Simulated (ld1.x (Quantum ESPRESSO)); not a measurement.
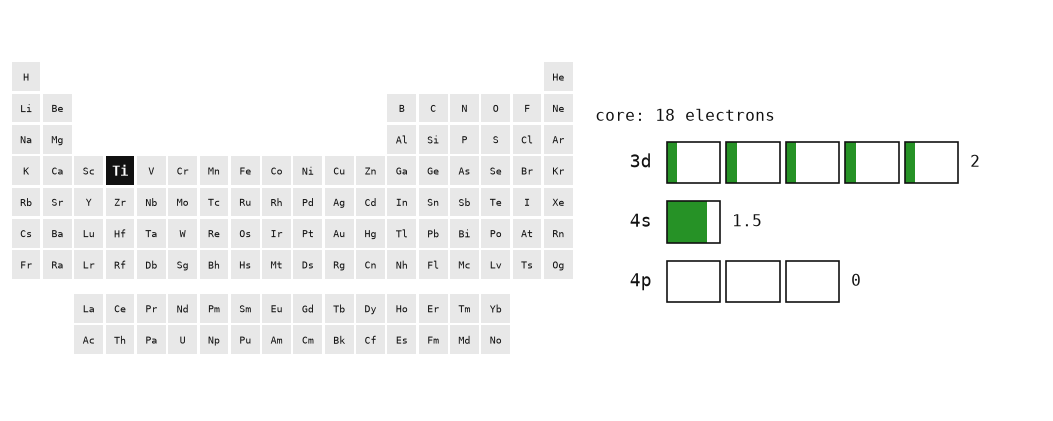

Left, the place of titanium in the periodic table; right, the valence shells of the reference configuration: a box for each of the 2l + 1 orbitals, shaded by the share of the shell that is filled, with the electron count at the right.

**Ti: pseudopotential generation (part 1 of 2)**

- system: titanium (Ti, Z = 22), core [Ar], reference valence 3d2 4s1.5 4p0 (an ion of charge +0.5), valence charge 4.
- method: TM potential, PBEsol, fully relativistic, made with ld1.x (Quantum ESPRESSO) 7.5

### The input
```
 &input
   title='Ti', zed=22., rel=2, dft='PBESOL', iswitch=3,
   config='[Ar] 3d2 4s1.5 4p0', rel_dist='average',
   nld=5, rlderiv=4.05, eminld=-3.0, emaxld=5.0, deld=0.02
 /
 &inputp
   pseudotype=2, tm=.true., lloc=1,
   nlcc=.true.,
   file_pseudopw='Ti.UPF', file_wfcaegen='ae.wfc', file_wfcncgen='nc.wfc', file_beta='beta', file_chi='chi'
 /
3
4S  1  0   1.50   0.00  3.05  3.05  0.0
3D  3  2   2.00   0.00  1.60  1.60  0.0
4P  2  1   0.00   0.00  3.75  3.75  0.0
 &test
   configts(1)='3d2 4s1.5 4p0'
 /
```

### Input of the test run
```
 &input
   title='Ti', zed=22., rel=2, dft='PBESOL', iswitch=2,
   config='[Ar] 3d2 4s1.5 4p0', rel_dist='average'
 /
 &test
   file_pseudo='Ti.UPF', nconf=8,
   configts(1)='3d2 4s1.5 4p0',
   configts(2)='3d2 4s2 4p0',
   configts(3)='3d2 4s1 4p0',
   configts(4)='3d2 4s0 4p0',
   configts(5)='3d1 4s0 4p0',
   configts(6)='3d1 4s2 4p1',
   configts(7)='3d3 4s0 4p0',
   configts(8)='3d2.5 4s1.5 4p0'
 /
```

Command:
```bash
ld1.x < Ti.in > Ti.out
```

### The program's output
```
     Program LD1 v.7.5
     --------------------------- All-electron run ----------------------------

     Ti
     dirac relativistic calculation

     atomic number is 22.00
     dft =PBESOL   lsd =0 sic =0 latt =0  beta=0.20 tr2=1.0E-14
     Exchange-correlation= PBESOL
                           (   1   4  10   8   0   0   0)
     mesh =1177 r(mesh) = 100.37945 a.u. xmin = -7.00 dx = 0.01250
     1 Ry =  13.60569312 eV, c = 137.03599908

     n l j   nl                  e(Ry)          e(Ha)          e(eV)
     Spin orbit split results
     1 0 0.5 1S 1( 2.00)      -357.6148      -178.8074     -4865.5971
     2 0 0.5 2S 1( 2.00)       -39.6564       -19.8282      -539.5524
     2 1 0.5 2P 1( 2.00)       -33.1550       -16.5775      -451.0973
     2 1 1.5 2P 1( 4.00)       -32.7315       -16.3658      -445.3349
     3 0 0.5 3S 1( 2.00)        -4.8442        -2.4221       -65.9087
     3 1 0.5 3P 1( 2.00)        -3.1370        -1.5685       -42.6807
     3 1 1.5 3P 1( 4.00)        -3.0885        -1.5443       -42.0218
     3 2 1.5 3D 1( 0.80)        -0.5659        -0.2829        -7.6988
     3 2 2.5 3D 1( 1.20)        -0.5624        -0.2812        -7.6514
     4 0 0.5 4S 1( 1.50)        -0.5389        -0.2694        -7.3316
     4 1 0.5 4P 1( 0.00)        -0.2898        -0.1449        -3.9426
     4 1 1.5 4P 1( 0.00)        -0.2870        -0.1435        -3.9050
     Averaged results
     1 0     1S 1( 2.00)      -357.6148      -178.8074     -4865.5971
     2 0     2S 1( 2.00)       -39.6564       -19.8282      -539.5524
     2 1     2P 1( 6.00)       -32.8727       -16.4363      -447.2557
     3 0     3S 1( 2.00)        -4.8442        -2.4221       -65.9087
     3 1     3P 1( 6.00)        -3.1047        -1.5523       -42.2414
     3 2     3D 1( 2.00)        -0.5638        -0.2819        -7.6704
     4 0     4S 1( 1.50)        -0.5389        -0.2694        -7.3316
     4 1     4P 1( 0.00)        -0.2879        -0.1440        -3.9175

     final scf error:  3.0E-15 reached in  24 iterations

     Etot =   -1705.000538 Ry,    -852.500269 Ha,  -23197.714088 eV

     Ekin =    1721.403264 Ry,     860.701632 Ha,   23420.884550 eV
     Encl =   -4052.785152 Ry,   -2026.392576 Ha,  -55140.951073 eV
     Eh   =     708.127429 Ry,     354.063715 Ha,    9634.564496 eV
     Exc  =     -81.746079 Ry,     -40.873039 Ha,   -1112.212060 eV

     normalization and overlap integrals

     s(1S/1S) =  1.000000  <r> =   0.0696  <r2> =    0.0065  r(max) =   0.0455
     s(2S/2S) =  1.000000  <r> =   0.3251  <r2> =    0.1251  r(max) =   0.2682
     s(2P/2P) =  1.000000  <r> =   0.2883  <r2> =    0.1026  r(max) =   0.2169
     s(2P/2P) =  1.000000  <r> =   0.2910  <r2> =    0.1044  r(max) =   0.2196
     s(3S/3S) =  1.000000  <r> =   1.0080  <r2> =    1.1729  r(max) =   0.8685
     s(3P/3P) =  1.000000  <r> =   1.0814  <r2> =    1.3792  r(max) =   0.9016
     s(3P/3P) =  1.000000  <r> =   1.0896  <r2> =    1.4003  r(max) =   0.9016
     s(3D/3D) =  1.000000  <r> =   1.5634  <r2> =    3.2650  r(max) =   0.9841
     s(3D/3D) =  1.000000  <r> =   1.5688  <r2> =    3.2881  r(max) =   0.9841
     s(4S/4S) =  1.000000  <r> =   3.3262  <r2> =   12.6444  r(max) =   2.8475
     s(4P/4P) =  1.000000  <r> =   4.2351  <r2> =   20.7016  r(max) =   3.5217
     s(4P/4P) =  1.000000  <r> =   4.2609  <r2> =   20.9505  r(max) =   3.5660

     ------------------------ End of All-electron run ------------------------

     --------------------- Generating NC pseudopotential ---------------------

      Generating local pot.: lloc=1, j= 0.50, matching radius rcloc =   3.7500

      Generating local pot.: lloc=1, j= 1.50, matching radius rcloc =   3.7500

      Computing core charge for nlcc:

       r > 1.73 : true rho core
       r < 1.73 : rho core = a sin(br)/r    a=   2.41  b=   1.56

      Integrated core pseudo-charge :   3.46

     Fully relativistic calculation: |psi|^2

     Wfc 4S LC norm =  0.99997461 SC norm =  0.00002442 missing  0.00000097

     Wfc 3D LC norm =  0.99989934 SC norm =  0.00010065 missing  0.00000001

     Wfc 3D LC norm =  0.99989986 SC norm =  0.00009992 missing  0.00000023

      Wfc   4S  rcut= 3.031  Using Troullier-Martins method

      Wfc   3D  rcut= 1.582  Using Troullier-Martins method

      Wfc   3D  rcut= 1.582  Using Troullier-Martins method

     ------------------- End of pseudopotential generation -------------------

     --------------------------- All-electron run ----------------------------

     Ti
     dirac relativistic calculation

     atomic number is 22.00
     dft =PBESOL   lsd =0 sic =0 latt =0  beta=0.20 tr2=1.0E-14
     Exchange-correlation= PBESOL
                           (   1   4  10   8   0   0   0)
     mesh =1177 r(mesh) = 100.37945 a.u. xmin = -7.00 dx = 0.01250
     1 Ry =  13.60569312 eV, c = 137.03599908

     n l j   nl                  e(Ry)          e(Ha)          e(eV)
     Spin orbit split results
     1 0 0.5 1S 1( 2.00)      -357.6148      -178.8074     -4865.5971
     2 0 0.5 2S 1( 2.00)       -39.6564       -19.8282      -539.5524
     2 1 0.5 2P 1( 2.00)       -33.1550       -16.5775      -451.0973
     2 1 1.5 2P 1( 4.00)       -32.7315       -16.3658      -445.3349
     3 0 0.5 3S 1( 2.00)        -4.8442        -2.4221       -65.9087
     3 1 0.5 3P 1( 2.00)        -3.1370        -1.5685       -42.6807
     3 1 1.5 3P 1( 4.00)        -3.0885        -1.5443       -42.0218
     3 2 1.5 3D 1( 0.80)        -0.5659        -0.2829        -7.6988
     3 2 2.5 3D 1( 1.20)        -0.5624        -0.2812        -7.6514
     4 0 0.5 4S 1( 1.50)        -0.5389        -0.2694        -7.3316
     4 1 0.5 4P 1( 0.00)        -0.2898        -0.1449        -3.9426
     4 1 1.5 4P 1( 0.00)        -0.2870        -0.1435        -3.9050
     Averaged results
     1 0     1S 1( 2.00)      -357.6148      -178.8074     -4865.5971
     2 0     2S 1( 2.00)       -39.6564       -19.8282      -539.5524
     2 1     2P 1( 6.00)       -32.8727       -16.4363      -447.2557
     3 0     3S 1( 2.00)        -4.8442        -2.4221       -65.9087
     3 1     3P 1( 6.00)        -3.1047        -1.5523       -42.2414
     3 2     3D 1( 2.00)        -0.5638        -0.2819        -7.6704
     4 0     4S 1( 1.50)        -0.5389        -0.2694        -7.3316
     4 1     4P 1( 0.00)        -0.2879        -0.1440        -3.9175

     final scf error:  3.0E-15 reached in  24 iterations

     Etot =   -1705.000538 Ry,    -852.500269 Ha,  -23197.714088 eV

     Ekin =    1721.403264 Ry,     860.701632 Ha,   23420.884550 eV
     Encl =   -4052.785152 Ry,   -2026.392576 Ha,  -55140.951073 eV
     Eh   =     708.127429 Ry,     354.063715 Ha,    9634.564496 eV
     Exc  =     -81.746079 Ry,     -40.873039 Ha,   -1112.212060 eV

     normalization and overlap integrals

     s(1S/1S) =  1.000000  <r> =   0.0696  <r2> =    0.0065  r(max) =   0.0455
     s(2S/2S) =  1.000000  <r> =   0.3251  <r2> =    0.1251  r(max) =   0.2682
     s(2P/2P) =  1.000000  <r> =   0.2883  <r2> =    0.1026  r(max) =   0.2169
     s(2P/2P) =  1.000000  <r> =   0.2910  <r2> =    0.1044  r(max) =   0.2196
     s(3S/3S) =  1.000000  <r> =   1.0080  <r2> =    1.1729  r(max) =   0.8685
     s(3P/3P) =  1.000000  <r> =   1.0814  <r2> =    1.3792  r(max) =   0.9016
     s(3P/3P) =  1.000000  <r> =   1.0896  <r2> =    1.4003  r(max) =   0.9016
     s(3D/3D) =  1.000000  <r> =   1.5634  <r2> =    3.2650  r(max) =   0.9841
     s(3D/3D) =  1.000000  <r> =   1.5688  <r2> =    3.2881  r(max) =   0.9841
     s(4S/4S) =  1.000000  <r> =   3.3262  <r2> =   12.6444  r(max) =   2.8475
     s(4P/4P) =  1.000000  <r> =   4.2351  <r2> =   20.7016  r(max) =   3.5217
     s(4P/4P) =  1.000000  <r> =   4.2609  <r2> =   20.9505  r(max) =   3.5660

     ------------------------ End of All-electron run ------------------------

     Computing logarithmic derivative in   4.06627
     Computing logarithmic derivative in   4.06627
     Computing the partial wave expansion
     R is outside the sphere for l=    0 j= 0.50
       no projector for channel:   1
       no projector for channel:   1
     R is outside the sphere for l=    2 j= 1.50
     R is outside the sphere for l=    2 j= 2.50

     ---------------------- Testing the pseudopotential ----------------------

     Ti
     dirac relativistic calculation

     atomic number is 22.00   valence charge is  4.00
     dft =PBESOL   lsd =0 sic =0 latt =0  beta=0.20 tr2=1.0E-14
     mesh =1177 r(mesh) = 100.37945 xmin = -7.00 dx = 0.01250

     n l  j  nl             e AE (Ry)       e PS (Ry)    De AE-PS (Ry)
     3 2 1.5 3D   1( 0.80)       -0.56585       -0.56584       -0.00001
     3 2 2.5 3D   1( 1.20)       -0.56237       -0.56238        0.00001
     1 0 0.5 4S   1( 1.50)       -0.53887       -0.53887        0.00000
     2 1 0.5 4P   1( 0.00)       -0.28978       -0.28792       -0.00185
     2 1 1.5 4P   1( 0.00)       -0.28701       -0.28792        0.00092

     eps = 1.3E-15  iter = 11

     Etot =   -1705.000538 Ry,    -852.500269 Ha,  -23197.714088 eV
     Etotps =    -9.495618 Ry,      -4.747809 Ha,    -129.194465 eV

     Ekin =      13.430152 Ry,       6.715076 Ha,     182.726526 eV
     Encl =      -9.383634 Ry,      -4.691817 Ha,    -127.670841 eV
     Ehrt =       4.952079 Ry,       2.476039 Ha,      67.376461 eV
     Ecxc =      -5.535003 Ry,      -2.767501 Ha,     -75.307550 eV
     (Ecc =      -2.887850 Ry,      -1.443925 Ha,     -39.291200 eV)
     Epseu=     -12.959212 Ry,      -6.479606 Ha,    -176.319061 eV

     ---------------------- End of pseudopotential test ----------------------
```

### Output of the test run (extracts)
```
     ---------------------- Testing the pseudopotential ----------------------

     Ti
     dirac relativistic calculation

     atomic number is 22.00   valence charge is  4.00
     dft =PBESOL   lsd =0 sic =0 latt =0  beta=0.20 tr2=1.0E-14
     mesh =1177 r(mesh) = 100.37945 xmin = -7.00 dx = 0.01250

     n l  j  nl             e AE (Ry)       e PS (Ry)    De AE-PS (Ry)
     3 2 1.5 3D   1( 0.80)       -0.56585       -0.56584       -0.00001
     3 2 2.5 3D   1( 1.20)       -0.56237       -0.56238        0.00001
     1 0 0.5 4S   1( 1.50)       -0.53887       -0.53887        0.00000
     2 1 0.5 4P   1( 0.00)       -0.28978       -0.28792       -0.00185
     2 1 1.5 4P   1( 0.00)       -0.28701       -0.28792        0.00092

     eps = 3.0E-15  iter = 10

     Etot =   -1705.000538 Ry,    -852.500269 Ha,  -23197.714088 eV
     Etotps =    -9.495618 Ry,      -4.747809 Ha,    -129.194463 eV

     Ekin =      13.430152 Ry,       6.715076 Ha,     182.726526 eV
     Encl =      -9.383634 Ry,      -4.691817 Ha,    -127.670841 eV
     Ehrt =       4.952078 Ry,       2.476039 Ha,      67.376459 eV
     Ecxc =      -5.535003 Ry,      -2.767501 Ha,     -75.307549 eV
     (Ecc =      -2.887850 Ry,      -1.443925 Ha,     -39.291200 eV)
     Epseu=     -12.959212 Ry,      -6.479606 Ha,    -176.319058 eV

     ---------------------- End of pseudopotential test ----------------------

     ---------------------- Testing the pseudopotential ----------------------

     Ti
     dirac relativistic calculation

     atomic number is 22.00   valence charge is  4.00
     dft =PBESOL   lsd =0 sic =0 latt =0  beta=0.20 tr2=1.0E-14
     mesh =1177 r(mesh) = 100.37945 xmin = -7.00 dx = 0.01250

     n l  j  nl             e AE (Ry)       e PS (Ry)    De AE-PS (Ry)
     3 2 1.5 3D   1( 0.80)       -0.31633       -0.32923        0.01290  !
     3 2 2.5 3D   1( 1.20)       -0.31294       -0.32582        0.01288  !
     1 0 0.5 4S   1( 2.00)       -0.32902       -0.33274        0.00372
     2 1 0.5 4P   1( 0.00)       -0.10786       -0.10793        0.00007
     2 1 1.5 4P   1( 0.00)       -0.10582       -0.10793        0.00211

     eps = 1.0E-15  iter = 12

     Etot =   -1705.216893 Ry,    -852.608447 Ha,  -23200.657757 eV
     Etotps =    -9.713031 Ry,      -4.856515 Ha,    -132.152515 eV
     dEtot_ae =      -0.216356 Ry
     dEtot_ps =      -0.217413 Ry,   Delta E=       0.001057 Ry

     Ekin =      13.369403 Ry,       6.684702 Ha,     181.899996 eV
     Encl =     -10.409304 Ry,      -5.204652 Ha,    -141.625796 eV
     Ehrt =       5.837503 Ry,       2.918752 Ha,      79.423279 eV
     Ecxc =      -5.673811 Ry,      -2.836905 Ha,     -77.196131 eV
     (Ecc =      -2.887850 Ry,      -1.443925 Ha,     -39.291200 eV)
     Epseu=     -12.836822 Ry,      -6.418411 Ha,    -174.653863 eV

     ---------------------- End of pseudopotential test ----------------------

     ---------------------- Testing the pseudopotential ----------------------

     Ti
     dirac relativistic calculation

     atomic number is 22.00   valence charge is  4.00
     dft =PBESOL   lsd =0 sic =0 latt =0  beta=0.20 tr2=1.0E-14
     mesh =1177 r(mesh) = 100.37945 xmin = -7.00 dx = 0.01250

     n l  j  nl             e AE (Ry)       e PS (Ry)    De AE-PS (Ry)
     3 2 1.5 3D   1( 0.80)       -0.83901       -0.81745       -0.02156  !
     3 2 2.5 3D   1( 1.20)       -0.83543       -0.81394       -0.02149  !
     1 0 0.5 4S   1( 1.00)       -0.76067       -0.75437       -0.00630  !
     2 1 0.5 4P   1( 0.00)       -0.48607       -0.47847       -0.00760  !
     2 1 1.5 4P   1( 0.00)       -0.48260       -0.47847       -0.00413

     eps = 4.5E-16  iter = 14

     Etot =   -1704.676028 Ry,    -852.338014 Ha,  -23193.298912 eV
     Etotps =    -9.172621 Ry,      -4.586310 Ha,    -124.799866 eV
     dEtot_ae =       0.324509 Ry
     dEtot_ps =       0.322997 Ry,   Delta E=       0.001513 Ry

     Ekin =      13.497440 Ry,       6.748720 Ha,     183.642029 eV
     Encl =      -8.283707 Ry,      -4.141853 Ha,    -112.705571 eV
     Ehrt =       4.127906 Ry,       2.063953 Ha,      56.163017 eV
     Ecxc =      -5.401333 Ry,      -2.700666 Ha,     -73.488876 eV
     (Ecc =      -2.887850 Ry,      -1.443925 Ha,     -39.291200 eV)
     Epseu=     -13.112927 Ry,      -6.556464 Ha,    -178.410464 eV

     ---------------------- End of pseudopotential test ----------------------

     ---------------------- Testing the pseudopotential ----------------------

     Ti
     dirac relativistic calculation

     atomic number is 22.00   valence charge is  4.00
     dft =PBESOL   lsd =0 sic =0 latt =0  beta=0.20 tr2=1.0E-14
     mesh =1177 r(mesh) = 100.37945 xmin = -7.00 dx = 0.01250

     n l  j  nl             e AE (Ry)       e PS (Ry)    De AE-PS (Ry)
     3 2 1.5 3D   1( 0.80)       -1.44461       -1.44976        0.00516  !
     3 2 2.5 3D   1( 1.20)       -1.44079       -1.44597        0.00518  !
     1 0 0.5 4S   1( 0.00)       -1.22407       -1.29964        0.07557  !
     2 1 0.5 4P   1( 0.00)       -0.89884       -0.90098        0.00214
     2 1 1.5 4P   1( 0.00)       -0.89384       -0.90098        0.00713  !

     eps = 8.5E-15  iter =  8

     Etot =   -1703.685948 Ry,    -851.842974 Ha,  -23179.828187 eV
     Etotps =    -8.178036 Ry,      -4.089018 Ha,    -111.267851 eV
     dEtot_ae =       1.314589 Ry
     dEtot_ps =       1.317582 Ry,   Delta E=      -0.002992 Ry

     Ekin =      14.012041 Ry,       7.006021 Ha,     190.643534 eV
     Encl =      -5.832232 Ry,      -2.916116 Ha,     -79.351554 eV
     Ehrt =       2.539346 Ry,       1.269673 Ha,      34.549556 eV
     Ecxc =      -5.041385 Ry,      -2.520692 Ha,     -68.591535 eV
     (Ecc =      -2.887850 Ry,      -1.443925 Ha,     -39.291200 eV)
     Epseu=     -13.855806 Ry,      -6.927903 Ha,    -188.517851 eV

     ---------------------- End of pseudopotential test ----------------------

     ---------------------- Testing the pseudopotential ----------------------

     Ti
     dirac relativistic calculation

     atomic number is 22.00   valence charge is  4.00
     dft =PBESOL   lsd =0 sic =0 latt =0  beta=0.20 tr2=1.0E-14
     mesh =1177 r(mesh) = 100.37945 xmin = -7.00 dx = 0.01250

     n l  j  nl             e AE (Ry)       e PS (Ry)    De AE-PS (Ry)
     3 2 1.5 3D   1( 0.40)       -2.54914       -2.62385        0.07470  !
     3 2 2.5 3D   1( 0.60)       -2.54447       -2.61901        0.07454  !
     1 0 0.5 4S   1( 0.00)       -1.92308       -1.92308        0.00000
     2 1 0.5 4P   1( 0.00)       -1.52305       -1.53969        0.01664  !
     2 1 1.5 4P   1( 0.00)       -1.51551       -1.53969        0.02419  !

     eps = 1.5E-18  iter =  7

     Etot =   -1701.709136 Ry,    -850.854568 Ha,  -23152.932288 eV
     Etotps =    -6.160440 Ry,      -3.080220 Ha,     -83.817056 eV
     dEtot_ae =       3.291402 Ry
     dEtot_ps =       3.335178 Ry,   Delta E=      -0.043776 Ry

     Ekin =       7.882623 Ry,       3.941311 Ha,     107.248549 eV
     Encl =      -2.937932 Ry,      -1.468966 Ha,     -39.972606 eV
     Ehrt =       0.696970 Ry,       0.348485 Ha,       9.482756 eV
     Ecxc =      -4.006930 Ry,      -2.003465 Ha,     -54.517065 eV
     (Ecc =      -2.887850 Ry,      -1.443925 Ha,     -39.291200 eV)
     Epseu=      -7.795170 Ry,      -3.897585 Ha,    -106.058691 eV

     ---------------------- End of pseudopotential test ----------------------

     ---------------------- Testing the pseudopotential ----------------------

     Ti
     dirac relativistic calculation

     atomic number is 22.00   valence charge is  4.00
     dft =PBESOL   lsd =0 sic =0 latt =0  beta=0.20 tr2=1.0E-14
     mesh =1177 r(mesh) = 100.37945 xmin = -7.00 dx = 0.01250

     n l  j  nl             e AE (Ry)       e PS (Ry)    De AE-PS (Ry)
     3 2 1.5 3D   1( 0.40)       -0.68848       -0.03716       -0.65132  !
     3 2 2.5 3D   1( 0.60)       -0.68428       -0.03595       -0.64833  !
     1 0 0.5 4S   1( 2.00)       -0.45726       -0.30911       -0.14815  !
     2 1 0.5 4P   1( 0.33)       -0.18984       -0.00000       -0.18984  !
     2 1 1.5 4P   1( 0.67)       -0.18676       -0.00000       -0.18676  !

     eps = 4.3E-15  iter = 63

     Etot =   -1704.871736 Ry,    -852.435868 Ha,  -23195.961655 eV
     Etotps =    -3.668867 Ry,      -1.834434 Ha,     -49.917485 eV
     dEtot_ae =       0.128801 Ry
     dEtot_ps =       5.826750 Ry,   Delta E=      -5.697949 Ry

     Ekin =       0.999887 Ry,       0.499944 Ha,      13.604161 eV
     Encl =      -1.694813 Ry,      -0.847406 Ha,     -23.059101 eV
     Ehrt =       0.166656 Ry,       0.083328 Ha,       2.267467 eV
     Ecxc =      -3.140598 Ry,      -1.570299 Ha,     -42.730012 eV
     (Ecc =      -2.887850 Ry,      -1.443925 Ha,     -39.291200 eV)

     ---------------------- End of pseudopotential test ----------------------
```

(Continued in part 2.) Outcome of the run: generated, with a spurious state above the valence levels.

Time and hardware: the calculation behind this needed 3 s of wall time on one thread (processor not recorded).
